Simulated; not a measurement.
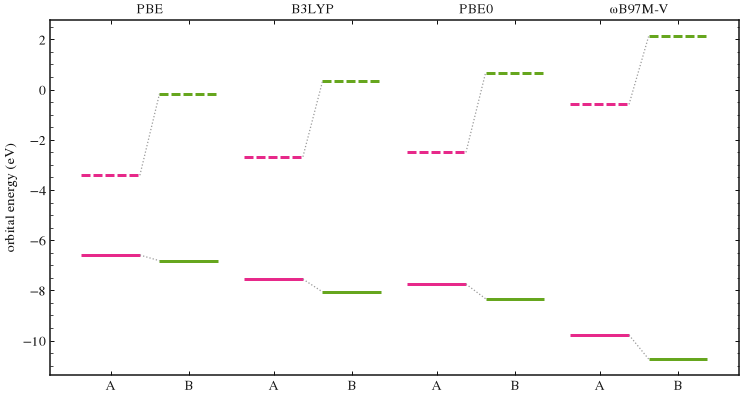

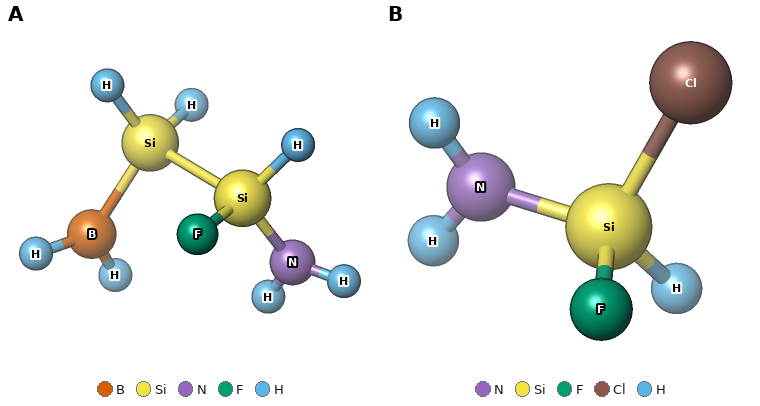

One change: A, BSi₂NH₇F (SMILES B[SiH2][Si@H](N)F), becomes B, SiNH₃ClF (SMILES N[Si@H](F)Cl). BSiH₄ (bound through Si) on Si is replaced by Cl. HOMO (solid) and LUMO (dashed) computed in def2-TZVPP at PBE0-D4/def2-TZVP geometries, both minima by their frequencies, gas phase. Empty levels above zero depend strongly on the basis.

**What does the change do to HOMO and LUMO?**

PBE: the HOMO falls by 0.23 eV, the LUMO rises by 3.24 eV, and the separation goes from 3.18 to 6.65 eV. B3LYP: the HOMO falls by 0.51 eV, the LUMO rises by 3.00 eV, and the separation goes from 4.87 to 8.39 eV. PBE0: the HOMO falls by 0.58 eV, the LUMO rises by 3.16 eV, and the separation goes from 5.25 to 9.00 eV. ωB97M-V: the HOMO falls by 0.95 eV, the LUMO rises by 2.71 eV, and the separation goes from 9.19 to 12.85 eV.

**Do the functionals agree on the effect?**

They agree on the direction for both levels; the HOMO shift lies between −0.95 and −0.23 eV and the LUMO shift between 2.71 and 3.24 eV, while the separations themselves differ by up to 6.2 eV between functionals.

Caveats: one conformer of each flexible molecule.
